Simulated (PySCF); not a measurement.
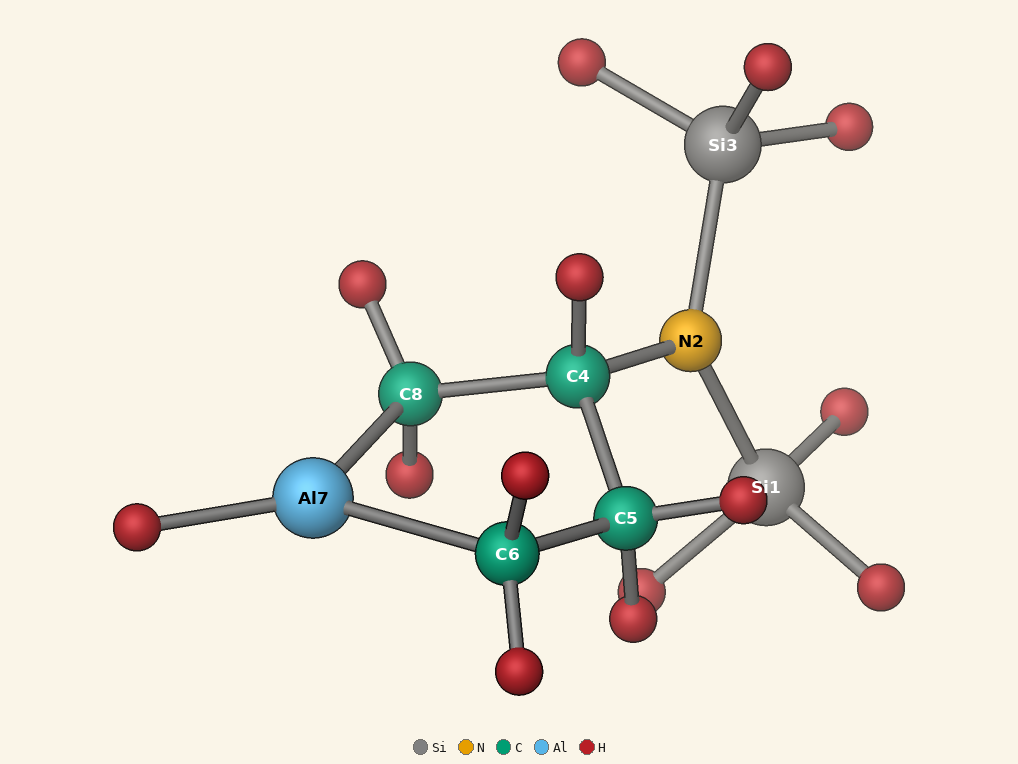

Distant atoms are faded towards the background colour. Computed geometry: PBE0-D3(BJ)/def2-SVP optimisation. No frequency run is at hand to confirm it as a minimum.

How is the 5-membered ring C4–C5–C6–Al7–C8 puckered?

It is a twist (half-chair). The Cremer–Pople amplitude Q is 0.42 Å.

Give the torsion angles round the ring, beginning with the bond from its second to its third atom.

36°, −12°, −14°, 37°, −52°.

Timing: the PBE0-D3(BJ)/def2-SVP geometry optimisation behind this took 5.2 min of wall time on one thread of Arm Neoverse N1. Shared host.
